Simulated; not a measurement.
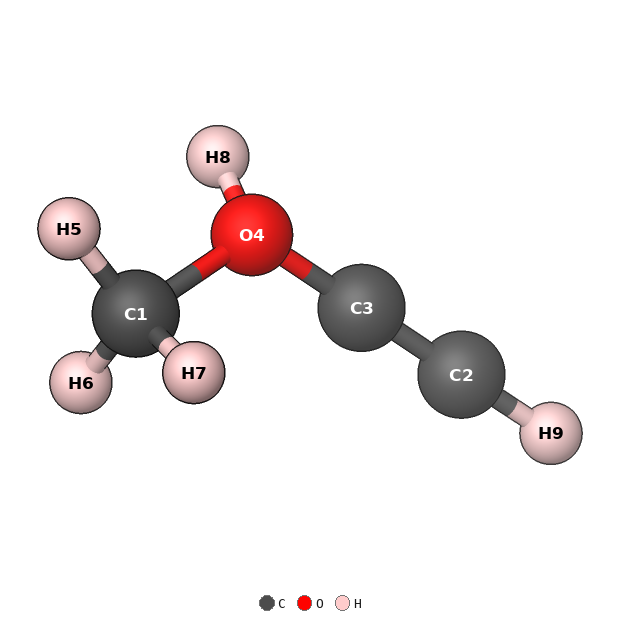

The atoms are numbered. The species has charge +1 and is a spin singlet. The geometry was computed by an optimisation with PBE-D4/def2-SVP. No frequency run is at hand to confirm it as a minimum.

Which atoms are bonded, and how long are the bonds?

```
 bond  length (Å)
C1–O4       1.532
C1–H5       1.104
C1–H6       1.105
C1–H7       1.103
C2–C3       1.213
C2–H9       1.087
C3–O4       1.352
O4–H8       0.993
```

The run behind this (9 atoms in its input) needed 13 s on 2 threads of Arm Neoverse V2. The host was shared, so the time is rough. The program was a development build.
